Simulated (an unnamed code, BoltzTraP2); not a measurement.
# Strain and the band edges of CsH (invented, h-BN type)

Wanted: volume and shear deformation potentials of CsH (invented, h-BN type), with elastic constants from the same runs. The cell was relaxed beforehand at this level; its volume lies 19.2 % under that of the starting entry.

Program: the unnamed code. Level of theory: DFT LDA, scalar-relativistic, plane waves, PAW. Results are calculated unless marked as measured.

### 1. The structure

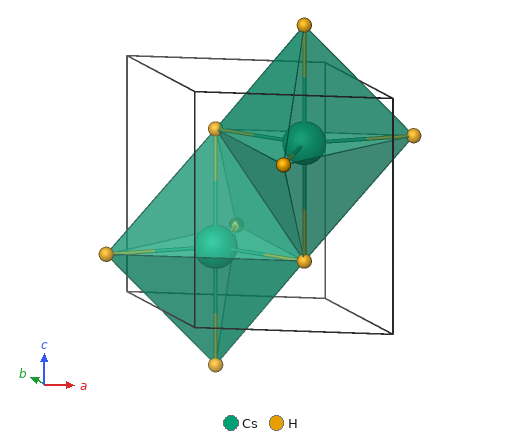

The cell as given, slightly off an axis (caesium teal, hydrogen orange). Some periodic images of atoms are drawn too.

### 2. Tight relaxation

The runs that follow take small differences, which need a base closer to rest than an ordinary relaxation gives.

Contents of input.yaml:

```yaml
crystal:
  lattice:
    - [5.093146403, -3.096e-07, 0.0]
    - [-2.5465729333, 4.410794325, 0.0]
    - [0.0, 0.0, 6.0802225475]
  atoms:
    - { symbol: Cs, position: [0.3333333333, 0.6666666667, 0.25] }
    - { symbol: Cs, position: [0.6666666667, 0.3333333333, 0.75] }
    - { symbol: H, position: [0.6666666667, 0.3333333333, 0.25] }
    - { symbol: H, position: [0.3333333333, 0.6666666667, 0.75] }
kpoints:
  mp_grid: { grid: [6, 6, 4] }
hamiltonian:
  xc: lda
scf:
  occupations: { method: fixed }
output:
  forces: true
  stress: true
  eigenvalues: true
relax:
  adjacent_minimum: "off"
  f_tol: 0.001
  max_steps: 60
  cell: { stress_tol: 0.01 }
```

Launch:

```bash
$ dft run input.yaml --threads 2 --pin off --max-ram 5120MiB --backend cpu --events-out ev --progress --plain --runs-dir out
```

Numbers of over 12 decimals in the logs are rounded to 6 here.

What it wrote:

```text
Engine: dft, aarch64-unknown-linux-gnu
Pseudopotentials: kind: paw
Pseudopotential: Cs, paw, valence charge 9, recommended cutoff 420 eV (normal), Cs.paw
Pseudopotential: H, paw, valence charge 1, recommended cutoff 420 eV (normal), H.paw
Functional definition: SPW92
  exchange = slater_x
  correlation = pw_c
Crystal: 4 atoms, lattice volume = 136.591 Å³
Basis set: ecut = 420 eV, 2691 PW (Γ)
[...]
cell:  # Å, volume = 136.6642 Å³
    - [5.094586, -3.097328910540257e-7, 0]
    - [-2.547293, 4.412041, 0]
    - [0, 0, 6.080040]
  atoms:
    - { symbol: Cs, position: [0.333333, 0.666667, 0.250000] }
    - { symbol: Cs, position: [0.666667, 0.333333, 0.750000] }
    - { symbol: H, position: [0.666667, 0.333333, 0.250000] }
    - { symbol: H, position: [0.333333, 0.666667, 0.750000] }
[key lines of the parts left out:]
SCF converged after 5 iterations
Free energy (F): -11041.651064 eV
Fermi energy:    2.710862 eV
P = ⅓ Tr σ = 0.0038 GPa (0.038 kbar)
```

It took 4.3 s on 2 threads of Arm Neoverse V1, shared host; peak memory 0.37 GiB; 8.2 s of CPU time.

Little changed from the start: no atom moved by 0.005 Å and no cell edge by 0.1 %.

Numbers from this step:

| Quantity | Value |
| --- | --- |
| free energy | -11041.6511 eV |
| pressure | 0.003793 GPa |
| energy per atom | -2760.4128 eV |
| volume per atom | 34.17 Å³ |
| VBM k | 0.3333, 0.3333, -0.5 |
| CBM k | 0, 0.3333, 0.25 |
| gap on the ground-state mesh | 2.558 eV |
| direct gap on the ground-state mesh | 2.788 eV |

### 3. Effective masses

Central differences along 13 directions give the curvature at each extremum. Two step lengths are used, which the caption names.

Contents of input.yaml:

```yaml
crystal:
  lattice:
    - [5.0945864297, -3.097e-07, 0.0]
    - [-2.5472929466, 4.4120414248, 0.0]
    - [0.0, 0.0, 6.0800395164]
  atoms:
    - { symbol: Cs, position: [0.3333333333, 0.6666666667, 0.25] }
    - { symbol: Cs, position: [0.6666666667, 0.3333333333, 0.75] }
    - { symbol: H, position: [0.6666666667, 0.3333333333, 0.25] }
    - { symbol: H, position: [0.3333333333, 0.6666666667, 0.75] }
kpoints:
  mp_grid: { grid: [6, 6, 4] }
hamiltonian:
  xc: lda
scf:
  occupations: { method: gaussian, width: 0.01 }
  n_extra_bands: 10
output:
  eigenvalues: true
  eigenstates:
    kpoints:
      - [0.0, 0.337599246, 0.364091684]
      - [0.006486629, 0.334355932, 0.364091684]
      - [0.0, 0.343216831, 0.364091684]
      - [0.0, 0.337599246, 0.371833031]
      - [0.004586739, 0.339278109, 0.364091684]
      - [0.00458674, 0.331333643, 0.364091684]
      - [0.004586739, 0.335305876, 0.369565643]
      - [0.004586739, 0.335305876, 0.358617726]
      [... 98 more points cut here ...]
checkpoint:
  read: start.run
  write: ck
  compress: false
  write_wavefunctions: false
  write_every: 100000
```

What it wrote:

```text
[...]
Crystal: 4 atoms, lattice volume = 136.664 Å³
Basis set: ecut = 420 eV, 2691 PW (Γ)
Bands: 20, of which v1, the nominal top of the filled ones, is band 10 counted from 1 (9 counted from 0)
Symmetry: 24 space group operations
[...]
k-points: 21 of 144
[...]
--- Band table (eV; the first three rows and the last of 21) ---
  k-point 0: bands = [... 6 lower, -5.0630, -4.8360, 1.0371, 1.5612, 6.6441, 6.9121, 6.9121, 7.8267, ... 6 higher]
  k-point 1: bands = [... 6 lower, -5.1095, -5.0351, 1.4133, 1.7734, 6.6221, 6.6221, 6.7407, 7.2694, ... 6 higher]
  k-point 2: bands = [... 6 lower, -5.2204, -5.2204, 1.9294, 1.9294, 6.6772, 6.6772, 6.6772, 6.6772, ... 6 higher]
  k-point 20: bands = [... 6 lower, -4.9140, -4.9140, 2.7109, 2.7109, 5.9655, 5.9655, 6.0971, 6.0971, ... 6 higher]
[key lines of the parts left out:]
SCF converged after 2 iterations
Free energy (F): -11041.651064 eV
Fermi energy:    3.989638 eV
```

The job ended after 6.4 s (2 threads; peak memory 0.39 GiB; 13 s of CPU time).

Numbers from this step:

```yaml
gap: 2.544 eV
least_direct_gap_at_the_extrema: 2.878 eV
```

Principal masses from central differences at 0.008 and 0.03 1/Å; none where several bands meet, where no mass tensor could be fitted or where the gap at the point is too small for a parabola. Band extrema:

| band | point | k1 | k2 | k3 | valleys in the zone | degeneracy | E - E_VBM (eV) | direct gap there (eV) | m1 (m_e) | m2 (m_e) | m3 (m_e) | DOS mass of one valley (m_e) | conductivity mass (m_e) | non-parabolicity (1/eV) |
| --- | --- | --- | --- | --- | --- | --- | --- | --- | --- | --- | --- | --- | --- | --- |
| conduction | (0,0.34,0.36) | 0 | 0.3376 | 0.3641 | 12 | 1 | 2.544 | 2.878 | 0.804 | 2.24 | 6.82 | 2.31 | 1.63 | - |
| valence | H | 0.3333 | 0.3333 | -0.5 | 2 | 2 | 0 | 3.255 | - | - | - | - | - | - |

The refined gap is 2.544 eV, 14 meV under the value on the ground-state mesh, which misses an extremum. Spin–orbit coupling is left out, and with these heavy atoms it can move the edges and change the masses.

### 4. Strained cell: uniform, +0.5 %

Uniform scaling of the cell gives the volume potentials and the stiffness against it.

The cell differs from the one that the last finished run ended in (a 5.095 → 5.120 Å, b 5.095 → 5.120 Å, c 6.080 → 6.110 Å).

Contents of input.yaml:

```yaml
crystal:
  lattice:
    - [5.1200593619, -3.113e-07, 0.0]
    - [-2.5600294114, 4.4341016319, 0.0]
    - [0.0, 0.0, 6.1104397139]
  atoms:
    - { symbol: Cs, position: [0.3333333333, 0.6666666667, 0.25] }
    - { symbol: Cs, position: [0.6666666667, 0.3333333333, 0.75] }
    - { symbol: H, position: [0.6666666667, 0.3333333333, 0.25] }
    - { symbol: H, position: [0.3333333333, 0.6666666667, 0.75] }
kpoints:
  mp_grid: { grid: [6, 6, 4] }
hamiltonian:
  xc: lda
scf:
  occupations: { method: gaussian, width: 0.01 }
  n_extra_bands: 8
output:
  forces: true
  stress: true
  eigenvalues: true
  eigenstates:
    kpoints:
      - [-0.337599246, 0.337599246, -0.364091684]
      - [-0.337599246, 0.337599246, 0.364091684]
      - [0.0, -0.337599246, -0.364091684]
      - [0.0, -0.337599246, 0.364091684]
      - [-0.337599246, 0.0, -0.364091684]
      - [-0.337599246, 0.0, 0.364091684]
      - [0.333333333, 0.333333333, 0.5]
  write_potential: true
  volumetric_format: npy
```

What it wrote:

```text
[...]
Crystal: 4 atoms, lattice volume = 138.724 Å³
Basis set: ecut = 420 eV, 2727 PW (Γ)
Bands: 18, of which v1, the nominal top of the filled ones, is band 10 counted from 1 (9 counted from 0)
Symmetry: 24 space group operations
[...]
k-points: 21 of 144
[...]
k-point 0: bands = [... 6 lower, -5.1810, -4.9618, 0.9541, 1.4921, 6.5369, 6.8120, 6.8120, 7.7159, ... 4 higher]
  k-point 1: bands = [... 6 lower, -5.2258, -5.1521, 1.3212, 1.6951, 6.5265, 6.5265, 6.6293, 7.1631, ... 4 higher]
  k-point 2: bands = [... 6 lower, -5.3326, -5.3326, 1.8335, 1.8335, 6.5804, 6.5804, 6.5804, 6.5804, ... 4 higher]
  k-point 20: bands = [... 6 lower, -5.0373, -5.0373, 2.6010, 2.6010, 5.8610, 5.8610, 5.9848, 5.9848, ... 4 higher]
[key lines of the parts left out:]
SCF converged after 6 iterations
Free energy (F): -11041.650251 eV
Fermi energy:    3.886376 eV
P = ⅓ Tr σ = -0.1309 GPa (-1.309 kbar)
```

Run time: 2.3 s. Hardware: 2 threads; peak memory 0.36 GiB; 4.4 s of CPU time.

From the run's Fermi level; bands 1 to 10 are filled. Levels at the listed points:

| k1 | k2 | k3 | band 8 (eV) | band 9 (eV) | band 10 (eV) | band 11 (eV) | band 12 (eV) | band 13 (eV) |
| --- | --- | --- | --- | --- | --- | --- | --- | --- |
| -0.3376 | 0.3376 | -0.3641 | -8.95 | -1.703 | -1.607 | 1.271 | 1.585 | 3.292 |
| -0.3376 | 0.3376 | 0.3641 | -8.95 | -1.703 | -1.607 | 1.271 | 1.585 | 3.292 |
| 0 | -0.3376 | -0.3641 | -8.95 | -1.703 | -1.607 | 1.271 | 1.585 | 3.292 |
| 0 | -0.3376 | 0.3641 | -8.95 | -1.703 | -1.607 | 1.271 | 1.585 | 3.292 |
| -0.3376 | 0 | -0.3641 | -8.95 | -1.703 | -1.607 | 1.271 | 1.585 | 3.292 |
| -0.3376 | 0 | 0.3641 | -8.95 | -1.703 | -1.607 | 1.271 | 1.585 | 3.292 |
| 0.3333 | 0.3333 | 0.5 | -8.924 | -1.285 | -1.285 | 1.975 | 1.975 | 2.098 |

The pressure is -0.13 GPa.

The run ends at a pressure of -0.13 GPa.

### 5. Strained cell: uniform, -0.5 %

The same strain reversed: the difference of the two runs gives the linear term.

The cell differs from the one that the last finished run ended in (a 5.120 → 5.069 Å, b 5.120 → 5.069 Å, c 6.110 → 6.050 Å).

input.yaml, as its differences from that of step 4:

```diff
@@ -2,5 +2,5 @@
   lattice:
-    - [5.1200593619, -3.113e-07, 0.0]
-    - [-2.5600294114, 4.4341016319, 0.0]
-    - [0.0, 0.0, 6.1104397139]
+    - [5.0691134976, -3.082e-07, 0.0]
+    - [-2.5345564819, 4.3899812177, 0.0]
+    - [0.0, 0.0, 6.0496393188]
   atoms:
```

What it wrote:

```text
[...]
Crystal: 4 atoms, lattice volume = 134.625 Å³
Basis set: ecut = 420 eV, 2667 PW (Γ)
Bands: 18, of which v1, the nominal top of the filled ones, is band 10 counted from 1 (9 counted from 0)
Symmetry: 24 space group operations
[...]
k-points: 21 of 144
[...]
k-point 0: bands = [... 6 lower, -4.9431, -4.7081, 1.1224, 1.6315, 6.7527, 7.0140, 7.0140, 7.9394, ... 4 higher]
  k-point 1: bands = [... 6 lower, -4.9914, -4.9164, 1.5079, 1.8531, 6.7192, 6.7192, 6.8537, 7.3775, ... 4 higher]
  k-point 2: bands = [... 6 lower, -5.1065, -5.1065, 2.0276, 2.0276, 6.7758, 6.7758, 6.7758, 6.7758, ... 4 higher]
  k-point 20: bands = [... 6 lower, -4.7886, -4.7886, 2.8233, 2.8233, 6.0722, 6.0722, 6.2115, 6.2115, ... 4 higher]
[key lines of the parts left out:]
SCF converged after 6 iterations
Free energy (F): -11041.650122 eV
Fermi energy:    4.095143 eV
P = ⅓ Tr σ = 0.1465 GPa (1.465 kbar)
```

Elapsed: 2.4 s, on 2 threads; peak memory 0.36 GiB.

From the run's Fermi level; bands 1 to 10 are filled. Levels at the listed points:

| k1 | k2 | k3 | band 8 (eV) | band 9 (eV) | band 10 (eV) | band 11 (eV) | band 12 (eV) | band 13 (eV) |
| --- | --- | --- | --- | --- | --- | --- | --- | --- |
| -0.3376 | 0.3376 | -0.3641 | -8.913 | -1.7 | -1.619 | 1.258 | 1.582 | 3.303 |
| -0.3376 | 0.3376 | 0.3641 | -8.913 | -1.7 | -1.619 | 1.258 | 1.582 | 3.303 |
| 0 | -0.3376 | -0.3641 | -8.913 | -1.7 | -1.619 | 1.258 | 1.582 | 3.303 |
| 0 | -0.3376 | 0.3641 | -8.913 | -1.7 | -1.619 | 1.258 | 1.582 | 3.303 |
| -0.3376 | 0 | -0.3641 | -8.913 | -1.7 | -1.619 | 1.258 | 1.582 | 3.303 |
| -0.3376 | 0 | 0.3641 | -8.913 | -1.7 | -1.619 | 1.258 | 1.582 | 3.303 |
| 0.3333 | 0.3333 | 0.5 | -8.884 | -1.272 | -1.272 | 1.977 | 1.977 | 2.116 |

The pressure is 0.15 GPa.

The run ends at a pressure of 0.15 GPa.

### 6. Strained cell: along x, +0.5 %

A stretch along x gives the potentials and stresses for that axis.

The cell differs from the one that the last finished run ended in (a 5.069 → 5.120 Å, b 5.069 → 5.101 Å, c 6.050 → 6.080 Å).

input.yaml, as its differences from that of step 5:

```diff
@@ -2,5 +2,5 @@
   lattice:
-    - [5.0691134976, -3.082e-07, 0.0]
-    - [-2.5345564819, 4.3899812177, 0.0]
-    - [0.0, 0.0, 6.0496393188]
+    - [5.1200593619, -3.097e-07, 0.0]
+    - [-2.5600294114, 4.4120414248, 0.0]
+    - [0.0, 0.0, 6.0800395164]
   atoms:
@@ -32 +32,5 @@
   volumetric_format: npy
+relax:
+  adjacent_minimum: "off"
+  f_tol: 0.002
+  max_steps: 30
```

What it wrote:

```text
[...]
--- Relaxed structure (2 steps of the walk, 2 accepted, 0 SCFs on fresh bases) ---
  F+E_penalty+E_count = -11041.65095496 eV   max|allowed force component| = 1.975e-3 eV/Å
  atoms:
    - { symbol: Cs, position: [0.332645, 0.665290, 0.250000] }
    - { symbol: Cs, position: [0.667355, 0.334710, 0.750000] }
    - { symbol: H, position: [0.666848, 0.333696, 0.250000] }
    - { symbol: H, position: [0.333152, 0.666304, 0.750000] }
[key lines of the parts left out:]
SCF converged after 4 iterations
Free energy (F): -11041.650955 eV
Fermi energy:    3.953901 eV
P = ⅓ Tr σ = -0.0387 GPa (-0.387 kbar)
```

Run time: 6.3 s. Hardware: 2 threads; peak memory 0.4 GiB; 12 s of CPU time.

Relaxation path:

| step | energy less that of the first step (eV) | largest force component (eV/Å) |
| --- | --- | --- |
| 1 | 0.0000 | 0.0076 |
| 2 | 0.0000 | 0.0020 |

The run keeps the 8 symmetry operations that it works with, so distortions that break them were not tested.

The relaxed structure:

```
Cs H
1.0
     5.12006    0.00000    0.00000
    -2.56003    4.41204    0.00000
     0.00000    0.00000    6.08004
Cs H
2 2
Cartesian
  0.0000 2.9353 1.5200
  2.5600 1.4768 4.5600
  2.5600 1.4723 1.5200
  0.0000 2.9398 4.5600
```

From the run's Fermi level; bands 1 to 10 are filled. Levels at the listed points:

| k1 | k2 | k3 | band 8 (eV) | band 9 (eV) | band 10 (eV) | band 11 (eV) | band 12 (eV) | band 13 (eV) |
| --- | --- | --- | --- | --- | --- | --- | --- | --- |
| -0.3376 | 0.3376 | -0.3641 | -8.934 | -1.698 | -1.606 | 1.265 | 1.586 | 3.296 |
| -0.3376 | 0.3376 | 0.3641 | -8.934 | -1.698 | -1.606 | 1.265 | 1.586 | 3.296 |
| 0 | -0.3376 | -0.3641 | -8.937 | -1.7 | -1.611 | 1.272 | 1.587 | 3.28 |
| 0 | -0.3376 | 0.3641 | -8.937 | -1.7 | -1.611 | 1.272 | 1.587 | 3.28 |
| -0.3376 | 0 | -0.3641 | -8.934 | -1.698 | -1.606 | 1.265 | 1.586 | 3.296 |
| -0.3376 | 0 | 0.3641 | -8.934 | -1.698 | -1.606 | 1.265 | 1.586 | 3.296 |
| 0.3333 | 0.3333 | 0.5 | -8.907 | -1.278 | -1.278 | 1.976 | 1.976 | 2.108 |

From the first step to the last the energy fell by 0.000 eV, and the largest move was 0.006 Å (Cs1 and 1 other atom alike).

### 7. Strained cell: along x, -0.5 %

The opposite sign, so that central differences cancel the even orders.

The cell differs from the one that the last finished run ended in (a 5.120 → 5.069 Å, b 5.101 → 5.088 Å, γ 120.1 → 119.9°).

input.yaml, as its differences from that of step 6:

```diff
@@ -2,4 +2,4 @@
   lattice:
-    - [5.1200593619, -3.097e-07, 0.0]
-    - [-2.5600294114, 4.4120414248, 0.0]
+    - [5.0691134976, -3.097e-07, 0.0]
+    - [-2.5345564819, 4.4120414248, 0.0]
     - [0.0, 0.0, 6.0800395164]
```

What it wrote:

```text
[...]
Crystal: 4 atoms, lattice volume = 135.981 Å³
Basis set: ecut = 420 eV, 2675 PW (Γ)
Bands: 18, of which v1, the nominal top of the filled ones, is band 10 counted from 1 (9 counted from 0)
Symmetry: 8 space group operations
[...]
k-points: 39 of 144
[...]
--- Relaxed structure (3 steps of the walk, 3 accepted, 0 SCFs on fresh bases) ---
  F+E_penalty+E_count = -11041.65089307 eV   max|allowed force component| = 1.657e-4 eV/Å
  atoms:
    - { symbol: Cs, position: [0.333850, 0.667700, 0.25] }
    - { symbol: Cs, position: [0.666150, 0.332300, 0.750000] }
    - { symbol: H, position: [0.666459, 0.332918, 0.25] }
    - { symbol: H, position: [0.333541, 0.667082, 0.750000] }
[key lines of the parts left out:]
SCF converged after 3 iterations
Free energy (F): -11041.650893 eV
Fermi energy:    4.021823 eV
P = ⅓ Tr σ = 0.0472 GPa (0.472 kbar)
```

It took 8.6 s on 2 threads; peak memory 0.4 GiB; 17 s of CPU time.

No atom moved by 0.005 Å in the relaxation.

From the run's Fermi level; bands 1 to 10 are filled. Levels at the listed points:

| k1 | k2 | k3 | band 8 (eV) | band 9 (eV) | band 10 (eV) | band 11 (eV) | band 12 (eV) | band 13 (eV) |
| --- | --- | --- | --- | --- | --- | --- | --- | --- |
| -0.3376 | 0.3376 | -0.3641 | -8.925 | -1.701 | -1.616 | 1.269 | 1.585 | 3.303 |
| -0.3376 | 0.3376 | 0.3641 | -8.925 | -1.701 | -1.616 | 1.269 | 1.585 | 3.303 |
| 0 | -0.3376 | -0.3641 | -8.923 | -1.699 | -1.612 | 1.262 | 1.583 | 3.319 |
| 0 | -0.3376 | 0.3641 | -8.923 | -1.699 | -1.612 | 1.262 | 1.583 | 3.319 |
| -0.3376 | 0 | -0.3641 | -8.925 | -1.701 | -1.616 | 1.269 | 1.585 | 3.303 |
| -0.3376 | 0 | 0.3641 | -8.925 | -1.701 | -1.616 | 1.269 | 1.585 | 3.303 |
| 0.3333 | 0.3333 | 0.5 | -8.896 | -1.276 | -1.276 | 1.979 | 1.979 | 2.11 |

### 8. Strained cell: along z, +0.5 %

A stretch along z gives the potentials and stresses for that axis.

The cell differs from the one that the last finished run ended in (a 5.069 → 5.095 Å, c 6.080 → 6.110 Å; other edges change by under 0.2 %).

input.yaml, as its differences from that of step 7:

```diff
@@ -2,5 +2,5 @@
   lattice:
-    - [5.0691134976, -3.097e-07, 0.0]
-    - [-2.5345564819, 4.4120414248, 0.0]
-    - [0.0, 0.0, 6.0800395164]
+    - [5.0945864297, -3.097e-07, 0.0]
+    - [-2.5472929466, 4.4120414248, 0.0]
+    - [0.0, 0.0, 6.1104397139]
   atoms:
@@ -32,5 +32 @@
   volumetric_format: npy
-relax:
-  adjacent_minimum: "off"
-  f_tol: 0.002
-  max_steps: 30
```

What it wrote:

```text
[...]
Crystal: 4 atoms, lattice volume = 137.348 Å³
Basis set: ecut = 420 eV, 2703 PW (Γ)
Bands: 18, of which v1, the nominal top of the filled ones, is band 10 counted from 1 (9 counted from 0)
Symmetry: 24 space group operations
[...]
k-points: 21 of 144
[...]
k-point 0: bands = [... 6 lower, -5.1023, -4.8812, 1.0088, 1.5396, 6.6224, 6.8865, 6.8865, 7.7973, ... 4 higher]
  k-point 1: bands = [... 6 lower, -5.1475, -5.0758, 1.3763, 1.7427, 6.6024, 6.6024, 6.7106, 7.2411, ... 4 higher]
  k-point 2: bands = [... 6 lower, -5.2555, -5.2555, 1.8848, 1.8848, 6.6574, 6.6574, 6.6575, 6.6575, ... 4 higher]
  k-point 20: bands = [... 6 lower, -4.9594, -4.9594, 2.6695, 2.6695, 5.9307, 5.9307, 6.0538, 6.0538, ... 4 higher]
[key lines of the parts left out:]
SCF converged after 6 iterations
Free energy (F): -11041.650762 eV
Fermi energy:    3.954519 eV
P = ⅓ Tr σ = -0.0476 GPa (-0.476 kbar)
```

Run time: 2.4 s. Hardware: 2 threads; peak memory 0.36 GiB.

(Part 1 of 2 ends here.)

[Launcher and loader lines and one remark on files are left out of these logs.]

[Logs are printed without paths, hosts, clocks, repeated set-up lines and the standing remarks that a program may print on its own settings, such as how far it seeks lower states.]

[Hosts, paths, dates, database ids (printed as entryN), source tags and the programs' standing remarks are cut or masked in the printed files.]
